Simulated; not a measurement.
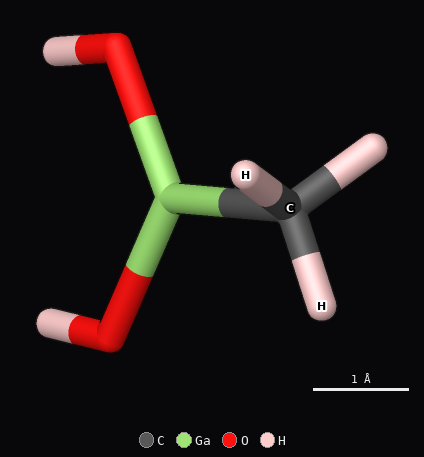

**Figure 1.** The structure as given in the input (stick view, seen at a tilt). Sticks mark near contacts.

## CH5GaO2 (charge −1): geometry relaxation (part 1 of 3)

The run: geometry relaxation of CH5GaO2, charge −1, multiplicity 2. Method and program: r2SCAN/def2-SVP, UKS.

The geometry comes from this level: PBE0-D4/def2-TZVP. Figures and captions count atoms from 1; the log counts them from 0 in places.

### Input file
```yaml
crystal:
  periodic: [false, false, false]
  atoms:
    - symbol: C
      position_ang: [0.139500, 0.740600, -1.385600]
    - symbol: Ga
      position_ang: [-0.022300, -0.180400, 0.314900]
    - symbol: O
      position_ang: [0.237900, -1.947500, 0.443200]
    - symbol: O
      position_ang: [-0.435700, 0.706800, 1.814800]
    - symbol: H
      position_ang: [0.259800, 0.024500, -2.197900]
    - symbol: H
      position_ang: [1.005300, 1.404900, -1.368100]
    - symbol: H
      position_ang: [-0.746600, 1.349900, -1.568800]
    - symbol: H
      position_ang: [0.141200, -2.314500, 1.323600]
    - symbol: H
      position_ang: [-0.490700, 0.169600, 2.607000]
basis:
  gaussian:
    orbitals: def2-SVP
magnetization:
  spin_polarized: true
  initial_magnetization: 1
total_charge: -1
hamiltonian:
  xc: {name: r2SCAN}
relax: {}
```

Run as:
```bash
dft run molecule.yaml --threads 1 --pin off --max-ram 3480MiB --events-out events.jsonl --progress --plain --runs-dir runs
```

### Log
```
The last accepted step is kept in runs//last_step.txt (removed where the run ends without a failure and the disk answers)
Functional definition: r2SCAN
  name "r2SCAN"
  parameter k0 = 0.174
  parameter k1 = 0.065
  parameter a1 = 4.9479
  exchange = r2scan_x(k0 = k0, k1 = k1, a1 = a1)
  correlation = r2scan_c
1089 factors; their error is unknown
mean field evaluation 1: about -57569.4848 eV, gradient 4.3e1 eV
mean field evaluation 2: about -57554.0394 eV, gradient 7.6e1 eV
mean field evaluation 4: about -57576.9381 eV, gradient 3.8e0 eV
mean field evaluation 8: about -57577.0136 eV, gradient 1.7e-1 eV
mean field evaluation 16: about -57576.9727 eV, gradient 1.0e-3 eV
mean field evaluation 32: about -57576.7072 eV, gradient 3.4e0 eV
mean field -57576.97265185 eV, -2115.9147178818 hartree, gradient 9.3e-6 eV, S^2 0.754879; 3 other end points of the search recorded, 0 dependent functions left out
the calculation of the forces begins
reference -57576.97266832 eV, -2115.9147184869 hartree; 30, 29 occupied and 69, 70 virtual orbitals, 1089 factors
relax step   1: F+E_penalty+E_count = -57576.97265185 eV  Δ(F+E_penalty+E_count) = +0.000e0 eV  max|allowed force component| = 1.749e0 eV/Å  Δτ_max = 0.0000 Å  (125 SCF iters, accepted)
these checks for a lower state are left out or cut short: starts, cluster_reference, orbital_swaps, neighbouring_geometries, increment
1089 factors; their error is unknown
mean field -57577.20818434 eV, -2115.9233735409 hartree, gradient 1.9e-5 eV, S^2 0.754295; 1 other end points of the search recorded, 0 dependent functions left out
[... from here on the field's lines of each further geometry are left out, up to the last ...]
relax step   2: F+E_penalty+E_count = -57577.20818434 eV  Δ(F+E_penalty+E_count) = -2.355e-1 eV  max|allowed force component| = 1.800e0 eV/Å  Δτ_max = 0.0729 Å  (65 SCF iters, accepted)
relax step   3: F+E_penalty+E_count = -57577.51669531 eV  Δ(F+E_penalty+E_count) = -3.085e-1 eV  max|allowed force component| = 1.643e0 eV/Å  Δτ_max = 0.1945 Å  (42 SCF iters, accepted)
relax step   4: F+E_penalty+E_count = -57577.57924728 eV  Δ(F+E_penalty+E_count) = -6.255e-2 eV  max|allowed force component| = 1.826e0 eV/Å  Δτ_max = 0.0318 Å  (37 SCF iters, accepted)
relax step   5: F+E_penalty+E_count = -57577.98545161 eV  Δ(F+E_penalty+E_count) = -4.062e-1 eV  max|allowed force component| = 1.853e0 eV/Å  Δτ_max = 0.1998 Å  (41 SCF iters, accepted)
relax step   6: F+E_penalty+E_count = -57578.14749414 eV  Δ(F+E_penalty+E_count) = -1.620e-1 eV  max|allowed force component| = 2.098e0 eV/Å  Δτ_max = 0.1618 Å  (39 SCF iters, accepted)
relax step   7: F+E_penalty+E_count = -57578.29057343 eV  Δ(F+E_penalty+E_count) = -1.431e-1 eV  max|allowed force component| = 1.138e0 eV/Å  Δτ_max = 0.1241 Å  (35 SCF iters, accepted)
relax step   8: F+E_penalty+E_count = -57578.40630353 eV  Δ(F+E_penalty+E_count) = -1.157e-1 eV  max|allowed force component| = 6.460e-1 eV/Å  Δτ_max = 0.2000 Å  (41 SCF iters, accepted)
relax step   9: F+E_penalty+E_count = -57578.44713180 eV  Δ(F+E_penalty+E_count) = -4.083e-2 eV  max|allowed force component| = 2.192e-1 eV/Å  Δτ_max = 0.0513 Å  (36 SCF iters, accepted)
relax step  10: F+E_penalty+E_count = -57578.45099993 eV  Δ(F+E_penalty+E_count) = -3.868e-3 eV  max|allowed force component| = 8.801e-2 eV/Å  Δτ_max = 0.0209 Å  (35 SCF iters, accepted)
relax step  11: F+E_penalty+E_count = -57578.45395969 eV  Δ(F+E_penalty+E_count) = -2.960e-3 eV  max|allowed force component| = 1.013e-1 eV/Å  Δτ_max = 0.0569 Å  (34 SCF iters, accepted)
relax step  12: F+E_penalty+E_count = -57578.45479199 eV  Δ(F+E_penalty+E_count) = -8.323e-4 eV  max|allowed force component| = 2.177e-2 eV/Å  Δτ_max = 0.0236 Å  (34 SCF iters, accepted)
relax step  13: F+E_penalty+E_count = -57578.45500262 eV  Δ(F+E_penalty+E_count) = -2.106e-4 eV  max|allowed force component| = 1.465e-2 eV/Å  Δτ_max = 0.0169 Å  (36 SCF iters, accepted)
relax step  14: F+E_penalty+E_count = -57578.45514038 eV  Δ(F+E_penalty+E_count) = -1.378e-4 eV  max|allowed force component| = 1.850e-2 eV/Å  Δτ_max = 0.0180 Å  (36 SCF iters, accepted)
relax step  15: F+E_penalty+E_count = -57578.45529501 eV  Δ(F+E_penalty+E_count) = -1.546e-4 eV  max|allowed force component| = 2.859e-2 eV/Å  Δτ_max = 0.0259 Å  (36 SCF iters, accepted)
relax step  16: F+E_penalty+E_count = -57578.45545516 eV  Δ(F+E_penalty+E_count) = -1.602e-4 eV  max|allowed force component| = 4.853e-2 eV/Å  Δτ_max = 0.0309 Å  (36 SCF iters, accepted)
relax step  17: F+E_penalty+E_count = -57578.45567726 eV  Δ(F+E_penalty+E_count) = -2.221e-4 eV  max|allowed force component| = 4.660e-2 eV/Å  Δτ_max = 0.0224 Å  (36 SCF iters, accepted)
relax step  18: F+E_penalty+E_count = -57578.45540031 eV  Δ(F+E_penalty+E_count) = +2.769e-4 eV  max|allowed force component| = 2.111e-1 eV/Å  Δτ_max = 0.0580 Å  (35 SCF iters, rejected (line search))
relax step  19: F+E_penalty+E_count = -57578.45609285 eV  Δ(F+E_penalty+E_count) = -4.156e-4 eV  max|allowed force component| = 3.706e-2 eV/Å  Δτ_max = 0.0290 Å  (36 SCF iters, accepted)
relax step  20: F+E_penalty+E_count = -57578.45351846 eV  Δ(F+E_penalty+E_count) = +2.574e-3 eV  max|allowed force component| = 3.964e-1 eV/Å  Δτ_max = 0.0736 Å  (36 SCF iters, rejected (line search))
relax step  21: F+E_penalty+E_count = -57578.45659149 eV  Δ(F+E_penalty+E_count) = -4.986e-4 eV  max|allowed force component| = 5.278e-2 eV/Å  Δτ_max = 0.0368 Å  (35 SCF iters, accepted)
relax step  22: F+E_penalty+E_count = -57578.45630254 eV  Δ(F+E_penalty+E_count) = +2.890e-4 eV  max|allowed force component| = 2.516e-1 eV/Å  Δτ_max = 0.0467 Å  (35 SCF iters, rejected (line search))
relax step  23: F+E_penalty+E_count = -57578.45733927 eV  Δ(F+E_penalty+E_count) = -7.478e-4 eV  max|allowed force component| = 3.368e-2 eV/Å  Δτ_max = 0.0234 Å  (36 SCF iters, accepted)
relax step  24: F+E_penalty+E_count = -57578.45794235 eV  Δ(F+E_penalty+E_count) = -6.031e-4 eV  max|allowed force component| = 6.908e-2 eV/Å  Δτ_max = 0.0247 Å  (35 SCF iters, accepted)
relax step  25: F+E_penalty+E_count = -57578.45829222 eV  Δ(F+E_penalty+E_count) = -3.499e-4 eV  max|allowed force component| = 1.847e-1 eV/Å  Δτ_max = 0.0372 Å  (35 SCF iters, accepted)
relax step  26: F+E_penalty+E_count = -57578.45943466 eV  Δ(F+E_penalty+E_count) = -1.142e-3 eV  max|allowed force component| = 1.299e-1 eV/Å  Δτ_max = 0.0300 Å  (36 SCF iters, accepted)
relax step  27: F+E_penalty+E_count = -57578.46073484 eV  Δ(F+E_penalty+E_count) = -1.300e-3 eV  max|allowed force component| = 1.288e-1 eV/Å  Δτ_max = 0.0828 Å  (35 SCF iters, accepted)
relax step  28: F+E_penalty+E_count = -57578.46190740 eV  Δ(F+E_penalty+E_count) = -1.173e-3 eV  max|allowed force component| = 6.470e-2 eV/Å  Δτ_max = 0.0133 Å  (35 SCF iters, accepted)
relax step  29: F+E_penalty+E_count = -57578.45732642 eV  Δ(F+E_penalty+E_count) = +4.581e-3 eV  max|allowed force component| = 7.012e-1 eV/Å  Δτ_max = 0.0802 Å  (35 SCF iters, rejected (line search))
relax step  30: F+E_penalty+E_count = -57578.46350789 eV  Δ(F+E_penalty+E_count) = -1.600e-3 eV  max|allowed force component| = 8.954e-2 eV/Å  Δτ_max = 0.0401 Å  (34 SCF iters, accepted)
relax step  31: F+E_penalty+E_count = -57578.46418450 eV  Δ(F+E_penalty+E_count) = -6.766e-4 eV  max|allowed force component| = 2.495e-1 eV/Å  Δτ_max = 0.0522 Å  (33 SCF iters, accepted)
relax step  32: F+E_penalty+E_count = -57578.46487835 eV  Δ(F+E_penalty+E_count) = -6.939e-4 eV  max|allowed force component| = 2.396e-1 eV/Å  Δτ_max = 0.1045 Å  (35 SCF iters, accepted)
relax step  33: F+E_penalty+E_count = -57578.46651550 eV  Δ(F+E_penalty+E_count) = -1.637e-3 eV  max|allowed force component| = 5.179e-2 eV/Å  Δτ_max = 0.0247 Å  (34 SCF iters, accepted)
relax step  34: F+E_penalty+E_count = -57578.46699041 eV  Δ(F+E_penalty+E_count) = -4.749e-4 eV  max|allowed force component| = 3.728e-2 eV/Å  Δτ_max = 0.0111 Å  (34 SCF iters, accepted)
relax step  35: F+E_penalty+E_count = -57578.46702553 eV  Δ(F+E_penalty+E_count) = -3.512e-5 eV  max|allowed force component| = 4.116e-2 eV/Å  Δτ_max = 0.0184 Å  (35 SCF iters, accepted)
relax step  36: F+E_penalty+E_count = -57578.46707796 eV  Δ(F+E_penalty+E_count) = -5.244e-5 eV  max|allowed force component| = 4.714e-2 eV/Å  Δτ_max = 0.0250 Å  (34 SCF iters, accepted)
relax step  37: F+E_penalty+E_count = -57578.46709893 eV  Δ(F+E_penalty+E_count) = -2.097e-5 eV  max|allowed force component| = 4.198e-2 eV/Å  Δτ_max = 0.0032 Å  (28 SCF iters, accepted)
relax step  38: F+E_penalty+E_count = -57578.46721591 eV  Δ(F+E_penalty+E_count) = -1.170e-4 eV  max|allowed force component| = 1.372e-2 eV/Å  Δτ_max = 0.0121 Å  (34 SCF iters, accepted)
relax step  39: F+E_penalty+E_count = -57578.46734304 eV  Δ(F+E_penalty+E_count) = -1.271e-4 eV  max|allowed force component| = 4.365e-2 eV/Å  Δτ_max = 0.0287 Å  (35 SCF iters, accepted)
relax step  40: F+E_penalty+E_count = -57578.46741833 eV  Δ(F+E_penalty+E_count) = -7.528e-5 eV  max|allowed force component| = 4.072e-2 eV/Å  Δτ_max = 0.0174 Å  (35 SCF iters, accepted)
relax step  41: F+E_penalty+E_count = -57578.46748630 eV  Δ(F+E_penalty+E_count) = -6.797e-5 eV  max|allowed force component| = 2.497e-2 eV/Å  Δτ_max = 0.0294 Å  (36 SCF iters, accepted)
relax step  42: F+E_penalty+E_count = -57578.46751563 eV  Δ(F+E_penalty+E_count) = -2.933e-5 eV  max|allowed force component| = 1.842e-2 eV/Å  Δτ_max = 0.0039 Å  (29 SCF iters, accepted)
the calculation of the forces begins
reference -57578.46755579 eV, -2115.9696545881 hartree; 30, 29 occupied and 69, 70 virtual orbitals, 1089 factors
relax step  43: F+E_penalty+E_count = -57578.46754152 eV  Δ(F+E_penalty+E_count) = -2.589e-5 eV  max|allowed force component| = 2.971e-3 eV/Å  Δτ_max = 0.0047 Å  (28 SCF iters, accepted)
1089 factors; their error is unknown
mean field evaluation 352: about -57556.2864 eV, gradient 7.3e1 eV
```

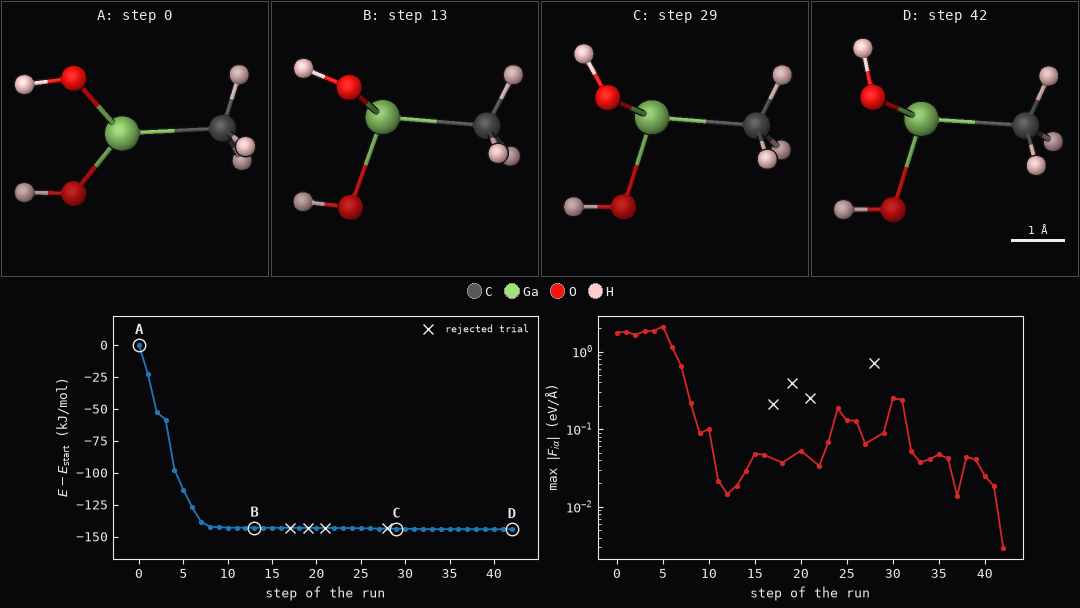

**Figure 2.** Frames of the relaxation (ball-and-stick view, seen at a tilt) above the curves, on which the letters mark them (the first geometry is step 0 here and step 1 in the log).

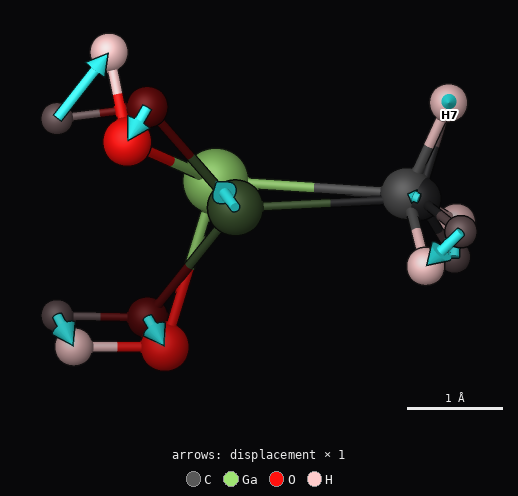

**Figure 3.** Start (faint) and end (solid) with the displacements as teal arrows, at true length (ball-and-stick view, seen at a tilt). The two geometries are laid on each other by the best rigid fit. After 42 geometry steps the energy has fallen by 144.2 kJ/mol. Largest force component: 1.7 eV/Å at the start, 0.003 eV/Å at the end. The line search rejected the trial steps at points 17, 19, 21, 28 (counted from 0) and went back. H9 moves most after the best rigid fit: 0.89 Å. Largest moves by element: H 0.89 Å, Ga 0.56 Å, O 0.43 Å, C 0.14 Å. Among the contacts that change: Ga2–O4 1.791 → 1.891 Å, C1–Ga2 1.941 → 2.038 Å, Ga2–O3 1.791 → 1.874 Å, C1–H6 1.091 → 1.107 Å. Among the angles that change: C1–Ga2–O3 121.3° → 104.9°, O3–Ga2–O4 117.5° → 104.6°, Ga2–O4–H9 115.3° → 104.0°. (Atoms are counted from 1 in the order of the input.)

```
mean field -57578.46754152 eV, -2115.9696540639 hartree, gradient 2.7e-5 eV, S^2 0.752387; 1 other end points of the search recorded, 0 dependent functions left out
the calculation of the forces begins
reference -57578.46755579 eV, -2115.9696545881 hartree; 30, 29 occupied and 69, 70 virtual orbitals, 1089 factors
Total energy: -57578.46755579 eV, -2115.9696545881 hartree
Atom 0 at     0.035584     0.675143    -1.286048 Å, force     0.002489     0.000086    -0.002269 eV/Å
Atom 1 at    -0.516024    -0.425700     0.337556 Å, force    -0.001768    -0.002181    -0.002196 eV/Å
Atom 2 at     0.613824    -1.920839     0.310804 Å, force    -0.000134     0.002370    -0.002154 eV/Å
Atom 3 at    -0.109730     0.450384     1.963054 Å, force     0.002289     0.000903     0.002077 eV/Å
Atom 4 at    -0.147677     0.122642    -2.224875 Å, force     0.000210     0.001170     0.002971 eV/Å
Atom 5 at     1.119849     0.889335    -1.223113 Å, force    -0.001615    -0.000933    -0.000300 eV/Å
Atom 6 at    -0.503133     1.637324    -1.346460 Å, force    -0.000005    -0.001849     0.001140 eV/Å
Atom 7 at     0.553016    -2.289169     1.201964 Å, force    -0.000165    -0.000106     0.001050 eV/Å
Atom 8 at    -0.957308     0.814780     2.250218 Å, force    -0.001301     0.000540    -0.000319 eV/Å
Dipole moment:    -0.167975     0.132687     0.087895 e Å
```

### Trajectory as extended XYZ (Å, eV, eV/Å), 43 frames, from step=1 to step=43
```
9
Properties=species:S:1:pos:R:3:forces:R:3 step=1 energy=-57576.97265
C     0.1395    0.7406   -1.3856    0.0431   0.1971  -0.3337
Ga   -0.0223   -0.1804    0.3149   -0.1481  -0.3898   0.7089
O     0.2379   -1.9475    0.4432    0.4400  -1.0602  -1.3686
O    -0.4357    0.7068    1.8148   -0.2745   1.7491   0.0961
H     0.2598    0.0245   -2.1979    0.0567  -0.3412  -0.4749
H     1.0053    1.4049   -1.3681    0.5210   0.3623  -0.0169
H    -0.7466    1.3499   -1.5688   -0.5023   0.3077  -0.1421
H     0.1412   -2.3145    1.3236   -0.1574  -0.0661   0.9566
H    -0.4907    0.1696    2.6070    0.0215  -0.7588   0.5746
9
Properties=species:S:1:pos:R:3:forces:R:3 step=2 energy=-57577.20818
C     0.1358    0.7379   -1.3810    0.4674   0.2331  -0.1536
Ga   -0.0605   -0.2092    0.3508   -1.7996  -0.5921   0.2397
O     0.2591   -1.9983    0.3981    0.8845  -0.7500  -0.5492
O    -0.4464    0.7757    1.8295    0.4011   1.1398   0.4196
H     0.2629    0.0228   -2.2099    0.0084  -0.0701  -0.0839
H     1.0194    1.4011   -1.3508    0.1935   0.2171  -0.1703
H    -0.7532    1.3609   -1.5807   -0.0340  -0.0351   0.0812
H     0.1676   -2.3730    1.2906   -0.1231   0.1778   0.2383
H    -0.4963    0.2360    2.6364    0.0018  -0.3205  -0.0218
```

The run behind this (9 atoms in its input) took 11 min of wall time on one thread of Arm Neoverse V2. The host was shared, so the time is rough. The program was a development build.
